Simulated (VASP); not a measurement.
**SnMo: band edges, masses and strain**

Aim: the gap of SnMo, the masses at its band edges and their response to strain. The cell is generated by rule, not measured, and may not be a known phase.

Program: VASP 6.6.1. Level of theory: LDA; plane waves and PAW (Mo_sv, Sn_d), in the first sound run; inputs show where later runs differ. Results are calculated unless marked as measured.

The structure was built from a prototype and need not be the compound's stable phase.

## 1. The starting structure

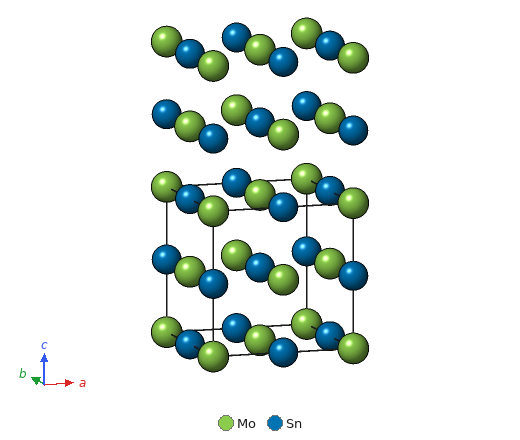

The cell as given, slightly off an axis (molybdenum green, tin blue). 1×1×2 cells are drawn. This picture shows the conventional cell, with its axes. Some periodic images of atoms are drawn too.

Coordinates:

```cif
data_structure
_symmetry_space_group_name_H-M 'P 1'
_symmetry_Int_Tables_number 1
_cell_length_a 4.1719
_cell_length_b 4.1719
_cell_length_c 4.1719
_cell_angle_alpha 60.000
_cell_angle_beta 60.000
_cell_angle_gamma 60.000
_cell_volume 51.34
loop_
_atom_site_label
_atom_site_type_symbol
_atom_site_fract_x
_atom_site_fract_y
_atom_site_fract_z
_atom_site_occupancy
Mo1 Mo 0.00000 0.00000 0.00000 1
Sn2 Sn 0.50000 0.50000 0.50000 1
```

## 2. Relaxation of the atoms

The cell is kept as given; the atoms are relaxed first, so that no residual force shifts the band edges.

File INCAR:

```
SYSTEM = SnMo
PREC = Accurate
ENCUT = 400
EDIFF = 1E-06
NELM = 100
ISMEAR = 0
SIGMA = 0.02
LREAL = .FALSE.
ALGO = Normal
GGA = CA
NBANDS = 20
LASPH = .TRUE.
LORBIT = 11
LWAVE = .FALSE.
LCHARG = .FALSE.
KPAR = 4
IBRION = 2
NSW = 40
ISIF = 2
EDIFFG = -0.005
```

File POSCAR:

```
SnMo
1.0
    0.0000000000      2.9500000000      2.9500000000
    2.9500000000      0.0000000000      2.9500000000
    2.9500000000      2.9500000000      0.0000000000
Mo Sn
1 1
Direct
    0.0000000000      0.0000000000      0.0000000000
    0.5000000000      0.5000000000      0.5000000000
```

File KPOINTS:

```
Automatic mesh
0
Gamma
8 8 8
0 0 0
```

PAW data sets: Mo_sv and Sn_d (LDA family, release 64).

On the command line:

```
> mpirun -np 4 vasp_std
```

The log of the run:

```text
[banner, memory and clock lines left out]
running    4 mpi-ranks, on    1 nodes
 distrk:  each k-point on    1 cores,    4 groups
 distr:  one band on    1 cores,    1 groups

 POSCAR found type information on POSCAR MoSn
 POSCAR found :  2 types and       2 ions
 LDA part: xc-table for (Slater(with rela. corr.)+CA(PZ))
 , standard interpolation
 POSCAR, INCAR and KPOINTS ok, starting setup
 FFT: planning ... GRIDC
 FFT: planning ... GRID_SOFT
 FFT: planning ... GRID
 WAVECAR not read
 entering main loop
       N       E                     dE             d eps       ncg     rms          rms(c)
DAV:   1     0.232673187270E+03    0.23267E+03   -0.12732E+04  1220   0.159E+03
DAV:   2     0.215757649696E+01   -0.23052E+03   -0.22525E+03  1192   0.448E+02
DAV:   3    -0.143253576940E+02   -0.16483E+02   -0.15972E+02  1336   0.109E+02
DAV:   4    -0.147711839042E+02   -0.44583E+00   -0.44312E+00  1304   0.188E+01
DAV:   5    -0.147822186211E+02   -0.11035E-01   -0.11032E-01  1356   0.316E+00    0.745E+00
DAV:   6    -0.141670141499E+02    0.61520E+00   -0.67612E+00  1228   0.136E+01    0.332E+00
DAV:   7    -0.139204212521E+02    0.24659E+00   -0.11395E+00  1268   0.802E+00    0.134E+00
DAV:   8    -0.139115626038E+02    0.88586E-02   -0.52129E-02  1332   0.196E+00    0.306E-01
DAV:   9    -0.139110739628E+02    0.48864E-03   -0.18175E-03  1276   0.376E-01    0.103E-01
DAV:  10    -0.139109424177E+02    0.13155E-03   -0.45829E-04  1440   0.266E-01    0.278E-02
DAV:  11    -0.139109424989E+02   -0.81233E-07   -0.13434E-05  1292   0.347E-02    0.891E-03
DAV:  12    -0.139109423415E+02    0.15739E-06   -0.10657E-06   748   0.772E-03
   1 F= -.13910942E+02 E0= -.13910339E+02  d E =-.139109E+02
 curvature:   0.00 expect dE= 0.000E+00 dE for cont linesearch  0.000E+00
 trial: gam= 0.00000 g(F)=  0.512E-60 g(S)=  0.000E+00 ort = 0.000E+00 (trialstep = 0.100E+01)
 search vector abs. value=  0.100E-09
 reached required accuracy - stopping structural energy minimisation
```

Elapsed: 6.6 s, on 4 MPI ranks of Intel Xeon Platinum 8259CL at 2.50GHz (Skylake/Cascade Lake), shared host; peak memory 0.56 GiB.

The logs omit lines about the potential files and the build; timing stands in the text.

Parts of OUTCAR (step 2):

```text
ion  position               nearest neighbor table
   1  0.000  0.000  0.000-   2 2.95   2 2.95   2 2.95   2 2.95   2 2.95   2 2.95
   2  0.500  0.500  0.500-   1 2.95   1 2.95   1 2.95   1 2.95   1 2.95   1 2.95

  LATTYP: Found a face centered cubic cell.
 ALAT       =     5.9000000000

 Subroutine GETGRP returns: Found 48 space group operations
 (whereof 48 operations were pure point group operations)

The static configuration has the point symmetry O_h .

 Found     29 irreducible k-points:

   k-points           NKPTS =     29   k-points in BZ     NKDIM =     29   number of bands    NBANDS=     20

   dimension x,y,z NGX =    28 NGY =   28 NGZ =   28
   dimension x,y,z NGXF=    56 NGYF=   56 NGZF=   56

   ENCUT  =  400.0 eV  29.40 Ry    5.42 a.u.   6.80  6.80  6.80*2*pi/ulx,y,z

   NELECT =      28.0000    total number of electrons

 k-points in reciprocal lattice and weights: Automatic mesh
   0.00000000  0.00000000  0.00000000       0.002
   0.12500000  0.00000000  0.00000000       0.016
   0.25000000  0.00000000  0.00000000       0.016
   0.37500000  0.00000000  0.00000000       0.016
   0.50000000  0.00000000  0.00000000       0.008
   0.12500000  0.12500000  0.00000000       0.012
   0.25000000  0.12500000  0.00000000       0.047
   0.37500000  0.12500000  0.00000000       0.047
   0.50000000  0.12500000  0.00000000       0.047
[...]
-0.37500000  0.50000000  0.12500000       0.023
  -0.25000000  0.50000000  0.25000000       0.012

 average (electrostatic) potential at core
       1 -74.8213       2 -99.2484

 E-fermi :   7.0259

 k-point     1 :       0.0000    0.0000    0.0000
  band No.  band energies     occupation
    ...
     11       6.2265      2.00000
     12       6.2265      2.00000
     13       6.2265      2.00000
     14       6.5430      2.00000
     15       6.5430      2.00000
     16       9.6391      0.00000
     17       9.6391      0.00000
     18       9.6391      0.00000
     19      13.2947      0.00000
     20      14.6759      0.00000

 k-point     2 :       0.1250    0.0000    0.0000
  band No.  band energies     occupation
    ...
     11       5.9266      2.00000
     12       6.0842      2.00000
     13       6.0842      2.00000
     14       6.4144      2.00000
     15       6.4144      2.00000
     16       8.7994      0.00000
     17      10.1850      0.00000
     18      10.1850      0.00000
     19      14.1237      0.00000
     20      14.8178      0.00000

 k-point     3 :       0.2500    0.0000    0.0000
  band No.  band energies     occupation
    ...
     11       4.8873      2.00000
     12       5.4747      2.00000
     13       5.4747      2.00000
     14       6.6499      2.00000
     15       6.6499      2.00000
     16       7.9274      0.00000
     17      11.2871      0.00000
     18      11.2871      0.00000
     19      13.2830      0.00000
     20      15.5278      0.00000

  Total       -6.5541421     -6.5541421     -6.5541421     -0.0000000     -0.0000000      0.0000000
  in kB     -204.5174596   -204.5174596   -204.5174596     -0.0000000     -0.0000000      0.0000000
  external PRESSURE =    -204.5174596 kB  Pullay stress =       0.0000000 kB

  energy-cutoff  :      400.00
  volume of cell :       51.34
      direct lattice vectors                 reciprocal lattice vectors
     0.000000000  2.950000000  2.950000000    -0.169491525  0.169491525  0.169491525
     2.950000000  0.000000000  2.950000000     0.169491525 -0.169491525  0.169491525
     2.950000000  2.950000000  0.000000000     0.169491525  0.169491525 -0.169491525

 POSITION                                       TOTAL-FORCE (eV/Angst)
 -----------------------------------------------------------------------------------
      0.00000      0.00000      0.00000         0.000000      0.000000      0.000000
      2.95000      2.95000      2.95000        -0.000000     -0.000000     -0.000000
 -----------------------------------------------------------------------------------
    total drift:                                0.000000      0.000000      0.000000

  FREE ENERGIE OF THE ION-ELECTRON SYSTEM (eV)
  ---------------------------------------------------
  free  energy   TOTEN  =       -13.9109423415 eV

  energy  without entropy=      -13.9097355416  energy(sigma->0) =      -13.91033894

 reached required accuracy - stopping structural energy minimisation

 total charge
# of ion       s       p       d       tot
------------------------------------------
    1        2.197   6.046   3.884  12.127
    2        1.157   1.163   9.983  12.303
--------------------------------------------------
tot          3.354   7.210  13.866  24.430

[... 3 further parts left out ...]
```

The k-mesh is coarse for a metal. The run keeps the 48 symmetry operations of its start, so it cannot find a distortion of lower symmetry.

The forces vanish from the start, and no atom moves.

Numbers from this step:

```yaml
scf_cycles: 12
electrons: 28
bands: 20
irreducible_k_points: 29
symmetry_operations: 48
free_energy_toten: -13.91 eV
energy_at_zero_smearing: -13.91 eV
fermi_energy: 7.026 eV
pressure: -20.45 GPa
metallic: yes
```

## 3. Bands on a dense mesh

A dense even mesh and a path are solved together, since either alone can miss a band edge.

Edit INCAR of step 2 so:

```diff
@@ -10,3 +10,3 @@
 GGA = CA
-NBANDS = 20
+NBANDS = 26
 LASPH = .TRUE.
@@ -16,5 +16,2 @@
 KPAR = 4
-IBRION = 2
-NSW = 40
 ISIF = 2
-EDIFFG = -0.005
```

POSCAR is that of step 2.

File KPOINTS:

```
Automatic mesh
0
Gamma
12 12 12
0 0 0
```

File KPOINTS_OPT:

```
Line mode
24
Line-mode
Reciprocal
  0.00000000   0.00000000   0.00000000 GAMMA
  0.50000000   0.00000000   0.50000000 X

  0.50000000   0.00000000   0.50000000 X
  0.50000000   0.25000000   0.75000000 W

  0.50000000   0.25000000   0.75000000 W
  0.37500000   0.37500000   0.75000000 K

  0.37500000   0.37500000   0.75000000 K
  0.00000000   0.00000000   0.00000000 GAMMA

  0.00000000   0.00000000   0.00000000 GAMMA
  0.50000000   0.50000000   0.50000000 L

  0.50000000   0.50000000   0.50000000 L
  0.62500000   0.25000000   0.62500000 U

  0.62500000   0.25000000   0.62500000 U
  0.50000000   0.25000000   0.75000000 W

  0.50000000   0.25000000   0.75000000 W
  0.50000000   0.50000000   0.50000000 L

  0.50000000   0.50000000   0.50000000 L
  0.37500000   0.37500000   0.75000000 K

  0.62500000   0.25000000   0.62500000 U
  0.50000000   0.00000000   0.50000000 X
```

On the command line:

```
> mpirun -np 4 vasp_std
```

The log of the run:

```text
[... set-up lines as in an earlier step ...]
 entering main loop
       N       E                     dE             d eps       ncg     rms          rms(c)
DAV:   1     0.237320662796E+03    0.23732E+03   -0.11834E+04  4010   0.124E+03
DAV:   2     0.335483047734E+01   -0.23397E+03   -0.22365E+03  3888   0.371E+02
DAV:   3    -0.143667508710E+02   -0.17722E+02   -0.17365E+02  4368   0.908E+01
DAV:   4    -0.147828370182E+02   -0.41609E+00   -0.41563E+00  4238   0.144E+01
DAV:   5    -0.147917015342E+02   -0.88645E-02   -0.88636E-02  4544   0.225E+00    0.742E+00
DAV:   6    -0.141578064643E+02    0.63390E+00   -0.43052E+00  3960   0.103E+01    0.319E+00
DAV:   7    -0.139248015233E+02    0.23300E+00   -0.80429E-01  4124   0.597E+00    0.127E+00
DAV:   8    -0.139140472662E+02    0.10754E-01   -0.35948E-02  4456   0.131E+00    0.332E-01
DAV:   9    -0.139129420346E+02    0.11052E-02   -0.25936E-03  4536   0.373E-01    0.817E-02
DAV:  10    -0.139128604662E+02    0.81568E-04   -0.27682E-04  4718   0.181E-01    0.353E-02
DAV:  11    -0.139128592557E+02    0.12105E-05   -0.72895E-06  5148   0.232E-02    0.178E-02
DAV:  12    -0.139128591523E+02    0.10343E-06   -0.10679E-06  3018   0.753E-03
   1 F= -.13912859E+02 E0= -.13912125E+02  d E =-.146801E-02
 Start KPOINTS_OPT (optional k-point list driver)
k-point batch [1-72\240]
       N       E                     dE             ncg
DAV:   1    -0.883631599195E+04   -0.60856E+05     3992
DAV:   2    -0.253973961407E+05   -0.16561E+05     3804
DAV:   3    -0.266139747449E+05   -0.12166E+04     4622
DAV:   4    -0.266427784927E+05   -0.28804E+02     4278
DAV:   5    -0.266434096387E+05   -0.63115E+00     4574
DAV:   6    -0.266434365555E+05   -0.26917E-01     4638
DAV:   7    -0.266434378367E+05   -0.12812E-02     5158
DAV:   8    -0.266434378600E+05   -0.23273E-04     3628
DAV:   9    -0.266434378606E+05   -0.65977E-06     2712
[...]
k-point batch [217-240\240]
       N       E                     dE             ncg
DAV:   1     0.351817376104E+05   -0.24030E+05     1334
DAV:   2     0.296628093959E+05   -0.55189E+04     1268
DAV:   3     0.292509754049E+05   -0.41183E+03     1620
DAV:   4     0.292414822921E+05   -0.94931E+01     1360
DAV:   5     0.292412645438E+05   -0.21775E+00     1578
DAV:   6     0.292412566965E+05   -0.78473E-02     1470
DAV:   7     0.292412562977E+05   -0.39878E-03     1806
DAV:   8     0.292412562922E+05   -0.54736E-05     1126
DAV:   9     0.292412562921E+05   -0.10700E-06      808
```

Run time: 41 s. Hardware: 4 MPI ranks; peak memory 0.83 GiB; 2.4 min of CPU time.

Parts of OUTCAR (step 3):

```text
The static configuration has the point symmetry O_h .

 Found     72 irreducible k-points:

   k-points           NKPTS =     72   k-points in BZ     NKDIM =     72   number of bands    NBANDS=     26

   NELECT =      28.0000    total number of electrons

 E-fermi :   6.9976

 k-point     1 :       0.0000    0.0000    0.0000
  band No.  band energies     occupation
    ...
     11       6.2118      2.00000
     12       6.2118      2.00000
     13       6.2118      2.00000
     14       6.5225      2.00000
     15       6.5225      2.00000
     16       9.6391      0.00000
     17       9.6391      0.00000
     18       9.6391      0.00000
     19      13.2937      0.00000
     20      14.6807      0.00000
    ...

 k-point     2 :       0.0833    0.0000    0.0000
  band No.  band energies     occupation
    ...
     11       6.0855      2.00000
     12       6.1913      2.00000
     13       6.1913      2.00000
     14       6.4068      2.00000
     15       6.4068      2.00000
     16       9.1878      0.00000
     17       9.8992      0.00000
     18       9.8992      0.00000
     19      13.8053      0.00000
     20      14.7099      0.00000
    ...

  Total       -6.5556152     -6.5556152     -6.5556152     -0.0000000      0.0000000     -0.0000000
  in kB     -204.5634274   -204.5634274   -204.5634274     -0.0000000      0.0000000     -0.0000000
  external PRESSURE =    -204.5634274 kB  Pullay stress =       0.0000000 kB

 POSITION                                       TOTAL-FORCE (eV/Angst)
 -----------------------------------------------------------------------------------
      0.00000      0.00000      0.00000         0.000000      0.000000     -0.000000
      2.95000      2.95000      2.95000        -0.000000     -0.000000      0.000000
 -----------------------------------------------------------------------------------
    total drift:                                0.000000      0.000000      0.000000

  FREE ENERGIE OF THE ION-ELECTRON SYSTEM (eV)
  ---------------------------------------------------
  free  energy   TOTEN  =       -13.9128591523 eV

  energy  without entropy=      -13.9113911449  energy(sigma->0) =      -13.91212515

 total charge
# of ion       s       p       d       tot
------------------------------------------
    1        2.201   6.047   3.874  12.122
    2        1.157   1.165   9.982  12.304
--------------------------------------------------
tot          3.357   7.211  13.857  24.425

[... 6 parts as in an earlier step ...]

[... 6 further parts left out ...]
```

Numbers from this step:

- bands: 26
- irreducible k-points: 72
- Fermi energy: 6.998 eV
- pressure: -20.46 GPa

The electronic bands at the labelled points (eV, zero at the Fermi level; # counts the bands kept):

```csv
point,#1,#2,#3,#4,#5,#6,#7,#8
Γ,-9.07,-0.79,-0.79,-0.79,-0.48,-0.48,2.64,2.64
X,-7.12,-2.73,-1.65,-0.05,0.19,0.19,0.40,0.40
W,-6.81,-2.41,-2.41,-2.31,0.40,0.63,0.63,0.80
K,-6.87,-2.74,-2.59,-1.50,-0.26,0.22,0.81,1.32
Γ,-9.07,-0.79,-0.79,-0.79,-0.48,-0.48,2.64,2.64
L,-6.84,-4.37,-2.17,-2.17,0.08,0.08,0.62,4.73
U,-6.87,-2.74,-2.59,-1.50,-0.26,0.22,0.81,1.32
W,-6.81,-2.41,-2.41,-2.31,0.40,0.63,0.63,0.80
L,-6.84,-4.37,-2.17,-2.17,0.08,0.08,0.62,4.73
K,-6.87,-2.74,-2.59,-1.50,-0.26,0.22,0.81,1.32
jump to U,-6.87,-2.74,-2.59,-1.50,-0.26,0.22,0.81,1.32
X,-7.12,-2.73,-1.65,-0.05,0.19,0.19,0.40,0.40
```

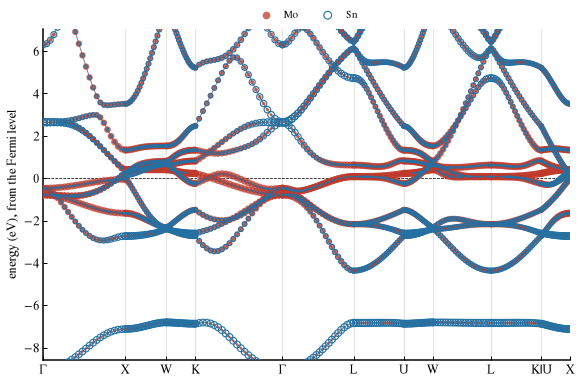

Electronic bands along the path; dots are coloured as in the legend, and their area grows with the weight.

Of the bands kept, 2 cross the Fermi level on this path.

(Continued in part 2 of 2.)

[Lines on the potential files, build, host, timing and source positions are cut from VASP's logs without a mark.]

[Logs are printed without paths, hosts, clocks, repeated set-up lines and the standing remarks that a program may print on its own settings, such as how far it seeks lower states.]

[Hosts, paths, dates, database ids (printed as entryN), source tags and the programs' standing remarks are cut or masked in the printed files.]

[In band tables of VASP the shares of atoms and orbitals are scaled to a sum of 1 inside the atoms' spheres.]
